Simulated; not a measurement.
## Geometry relaxation, with input and output: Si₂H₇F (part 2 of 2)

Si₂H₇F; RHF/cc-pVDZ. The input holds or restrains some coordinates. It belongs to a series of runs on one base structure; here: pulled along the bonds that form and break, towards end B.

Geometry of the input (Å):
```
Si 0.0000  0.0000  0.0000
H  0.0000  0.0000  1.8100
F  1.4994  0.0000  -0.5295
H  -0.6877  1.1914  -0.4862
H  -0.6877  -1.1914  -0.4862
Si -2.3914  0.0000  0.7946
H  -3.1794  -0.9102  -0.0313
H  -2.4426  -0.4389  2.1861
H  -2.9397  1.3491  0.6900
H  -0.9452  0.0000  1.8966
```

**Trajectory as extended XYZ, continued**
```
10
Properties=species:S:1:pos:R:3:forces:R:3 step=4 energy=-18538.34418
Si   -0.3106   -0.0009   -0.2780    0.7039  -0.0449  -0.3801
H     0.1473    0.0072    2.2870    5.1842   0.1331   0.5349
F     1.3880    0.0002   -0.4202   -1.9006   0.0089   1.3429
H    -0.6572    1.3506   -0.6500    0.7112   0.7462  -1.7514
H    -0.6570   -1.3543   -0.6425    0.7338  -0.7817  -1.6491
Si   -2.4564    0.0083    0.6331   -0.0199  -0.0594   3.1706
H    -3.2509   -0.9682   -0.1123   -0.3145  -0.0834  -0.5741
H    -2.4888   -0.4265    2.0980   -0.3659  -0.0053  -0.5232
H    -2.9827    1.3880    0.6658   -0.3422   0.1807  -0.3453
H    -0.5059   -0.0044    2.2632   -4.3900  -0.0943   0.1749
10
Properties=species:S:1:pos:R:3:forces:R:3 step=5 energy=-18539.56856
Si   -0.4302   -0.0032   -0.2856    2.1977  -0.0006  -0.9030
H     0.2663    0.0151    2.3165    2.8144   0.1230   0.0276
F     1.2746    0.0010   -0.2622   -1.6114   0.0207   1.2310
H    -0.5960    1.3494   -0.8224    0.0458   0.1087  -1.1755
H    -0.5926   -1.3600   -0.8013    0.1066  -0.2321  -1.1352
Si   -2.4803    0.0009    0.7063   -0.6234   0.3424   1.5674
H    -3.2434   -0.9383   -0.1328   -0.2447  -0.0482  -0.2932
H    -2.5410   -0.4444    2.1104   -0.2553  -0.1696   0.2483
H    -3.0114    1.3896    0.6426   -0.1819  -0.0511  -0.0795
H    -0.4204   -0.0101    2.3727   -2.2478  -0.0932   0.5119
10
Properties=species:S:1:pos:R:3:forces:R:3 step=6 energy=-18540.21036
Si   -0.4468   -0.0062   -0.3142    2.0083  -0.0639  -1.0523
H     0.3034    0.0244    2.2526    1.1641   0.0788   0.0335
F     1.2295    0.0054   -0.0718   -1.5369   0.0254   0.7905
H    -0.5926    1.3313   -0.9578    0.0614  -0.4216  -0.7249
H    -0.5794   -1.3568   -0.9305    0.1198   0.3794  -0.6487
Si   -2.4597    0.0124    0.7549   -1.1540  -0.1719   0.8151
H    -3.2464   -0.9186   -0.1347    0.0923   0.2811   0.1549
H    -2.5659   -0.4611    2.1570   -0.0775  -0.0427   0.0134
H    -3.0244    1.3857    0.6515   -0.0506  -0.0171   0.0583
H    -0.3919   -0.0165    2.4371   -0.6268  -0.0475   0.5602
10
Properties=species:S:1:pos:R:3:forces:R:3 step=7 energy=-18540.59166
Si   -0.4698   -0.0108   -0.3493    2.1564  -0.0173  -0.8124
H     0.3001    0.0283    2.2020    0.7518   0.0604   0.1077
F     1.1606    0.0126    0.1105   -1.5474   0.0129   0.2003
H    -0.5847    1.2788   -1.0889    0.0679  -0.3876  -0.4417
H    -0.5600   -1.3205   -1.0502    0.1257   0.3182  -0.3917
Si   -2.4371    0.0126    0.7914   -1.3280  -0.1247   0.4760
H    -3.2327   -0.8894   -0.1125    0.0008   0.1632   0.1478
H    -2.5644   -0.4763    2.1843    0.0435  -0.0275  -0.0047
H    -3.0150    1.3794    0.6765    0.0085   0.0221   0.1321
H    -0.3712   -0.0145    2.4804   -0.2792  -0.0197   0.5866
10
Properties=species:S:1:pos:R:3:forces:R:3 step=8 energy=-18540.85353
Si   -0.4840   -0.0348   -0.3811    1.4963  -0.0083  -1.1856
H     0.2349    0.0678    2.1898    1.0624   0.1034  -0.1059
F     1.0528    0.0517    0.2458   -0.6072   0.0013   0.0496
H    -0.5737    1.1675   -1.2547    0.0347  -0.2008  -0.1735
H    -0.4872   -1.3174   -1.1308    0.0589   0.1191  -0.1215
Si   -2.4207    0.0105    0.7985   -1.2544  -0.1150   0.4288
H    -3.2915   -0.7945   -0.1156   -0.0687   0.0973   0.0604
H    -2.4720   -0.5898    2.1496   -0.0474  -0.0098   0.0020
H    -2.9393    1.4037    0.8075    0.0018   0.0255   0.1646
H    -0.3936    0.0353    2.5350   -0.6765  -0.0126   0.8810
10
Properties=species:S:1:pos:R:3:forces:R:3 step=9 energy=-18540.96064
Si   -0.4854   -0.0653   -0.4058    1.2266  -0.0655  -1.2715
H     0.1838    0.1496    2.1762    1.1121   0.1411  -0.2605
F     1.0070    0.0986    0.2852   -0.2860   0.0046   0.0036
H    -0.5829    1.0723   -1.3608    0.0269  -0.1403  -0.0778
H    -0.4305   -1.3695   -1.1153    0.0369   0.0707  -0.0456
Si   -2.4039   -0.0031    0.7992   -1.3192  -0.0381   0.4138
H    -3.3520   -0.6478   -0.1661   -0.0159   0.0834   0.0583
H    -2.4557   -0.7544    2.0742   -0.0247  -0.0066  -0.0129
H    -2.8458    1.4072    0.9837    0.0605  -0.0412   0.1541
H    -0.4088    0.1124    2.5737   -0.8172  -0.0081   1.0386
10
Properties=species:S:1:pos:R:3:forces:R:3 step=10 energy=-18541.04519
Si   -0.4816   -0.0939   -0.4455    1.1073  -0.0856  -1.3082
H     0.0873    0.2145    2.1583    0.9165   0.1276  -0.2896
F     0.9700    0.1254    0.3023   -0.0928   0.0022   0.0001
H    -0.5754    1.0001   -1.4493    0.0098  -0.0797  -0.0117
H    -0.3778   -1.4053   -1.1341    0.0096   0.0233   0.0092
Si   -2.3764   -0.0218    0.7933   -1.5453   0.1019   0.6214
H    -3.4038   -0.5389   -0.1795    0.1041   0.1339   0.1346
H    -2.4291   -0.8682    2.0159    0.0102   0.0022  -0.1592
H    -2.7395    1.3928    1.1462    0.1296  -0.2664  -0.0149
H    -0.4478    0.1953    2.6365   -0.6491   0.0406   1.0183
10
Properties=species:S:1:pos:R:3:forces:R:3 step=11 energy=-18541.09026
Si   -0.4814   -0.1152   -0.4603    1.0380  -0.1388  -1.3042
H     0.0198    0.2863    2.1419    1.0165   0.1215  -0.5033
F     0.9455    0.1827    0.3061   -0.0450   0.0062  -0.0248
H    -0.5907    0.9159   -1.5264    0.0245  -0.0413   0.0192
H    -0.3343   -1.4545   -1.0836    0.0146   0.0084   0.0077
Si   -2.3666   -0.0340    0.7934   -1.3492   0.0585   0.5957
H    -3.4416   -0.3845   -0.1918    0.0453   0.0616   0.0632
H    -2.4291   -1.0124    1.9100    0.0135   0.0175  -0.0661
H    -2.6208    1.3462    1.2993    0.0265  -0.1190   0.0038
H    -0.4751    0.2693    2.6555   -0.7848   0.0255   1.2088
10
Properties=species:S:1:pos:R:3:forces:R:3 step=12 energy=-18541.09721
Si   -0.4819   -0.1312   -0.4753    1.0458  -0.0816  -1.3017
H    -0.0425    0.3048    2.1295    1.0672   0.0664  -0.6569
F     0.9279    0.2357    0.2887    0.0291  -0.0058   0.0459
H    -0.5937    0.8535   -1.5811   -0.0164  -0.0202  -0.0150
H    -0.2966   -1.4888   -1.0429   -0.0124  -0.0220   0.0033
Si   -2.3546   -0.0336    0.7953   -1.3186   0.0293   0.5761
H    -3.4564   -0.2762   -0.1859   -0.0084   0.0037   0.0091
H    -2.4227   -1.0880    1.8367    0.0028  -0.0082   0.0004
H    -2.5583    1.3069    1.4019    0.0092  -0.0160  -0.0016
H    -0.4954    0.3170    2.6772   -0.7983   0.0544   1.3404
```

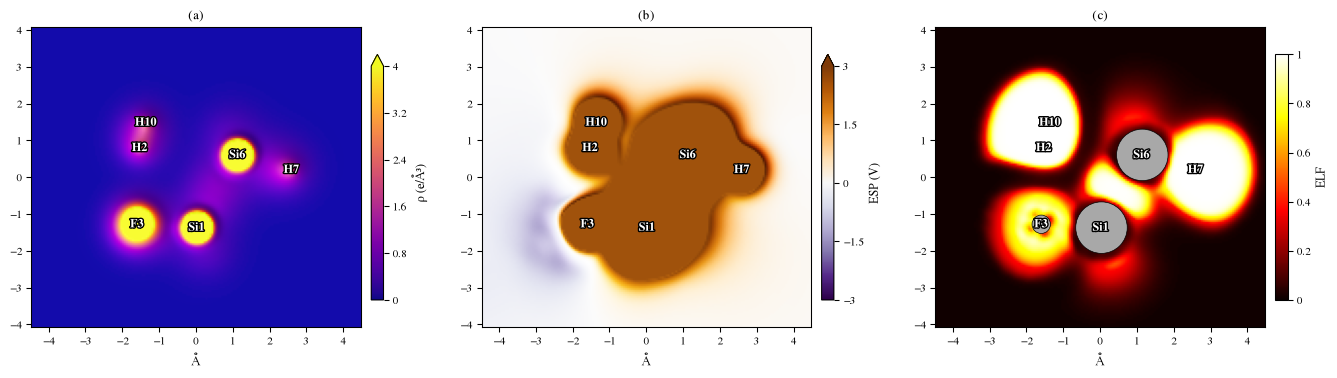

**Figure 1.** (a) total electron density; (b) molecular electrostatic potential; (c) ELF on the plane of atoms Si1, Si6 and H7. Grey discs, where drawn, cover atomic cores. The section cuts through Si, H and F sites. Si6···H10 (2.67 Å): ρ at the midpoint is about 0.08 e/Å³, with its minimum of 0.07 e/Å³ about 1.5 Å from Si; the ELF is only about 0.05 between them; a non-bonded, intermolecular contact. Si–F (1.64 Å): ρ is about 0.91 e/Å³ halfway; the ELF peaks at about 0.85 between the atoms. Si–H (1.50 Å): ρ at the midpoint is about 0.72 e/Å³; the ELF climbs to about 1 towards the hydrogen, as it does in any bond to H.

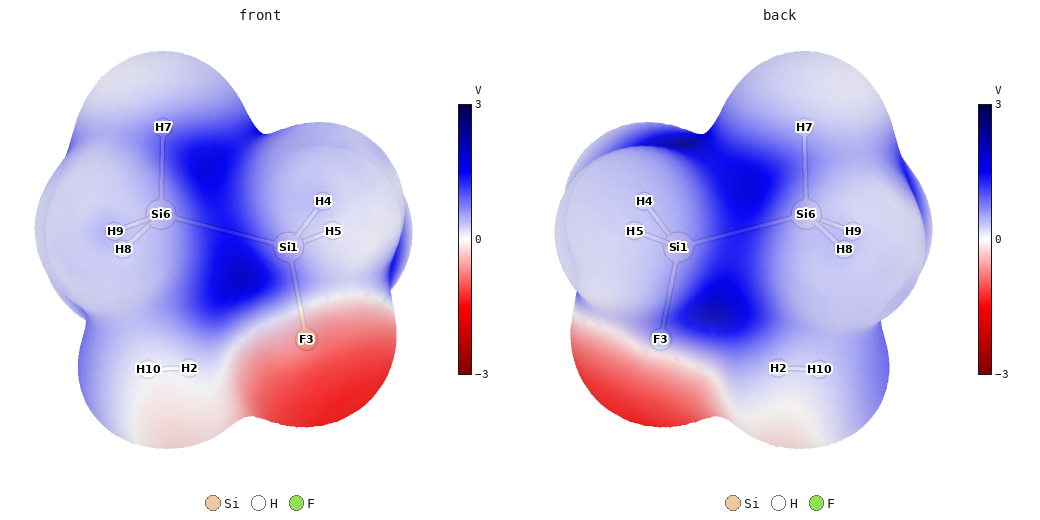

**Figure 2.** The electrostatic potential painted on the density surface at 0.002 e/bohr³, seen face on and from behind; the colour scale runs from red (negative) to blue (positive).

**Summary**

| quantity | value |
| --- | --- |
| outcome | converged under the restraints of the input |
| total energy | −18541.0972 eV |
| mean-field energy | −18541.0972 eV |
| largest force (length of the vector) at the end, held atoms and coordinates included | 1.672 eV/Å |
| wall time | 12 s |
| peak memory | 0.17 GiB |

Hardware used: one thread of Intel Xeon 6975P-C (Granite Rapids). The host was shared with other jobs. The program was a development build.
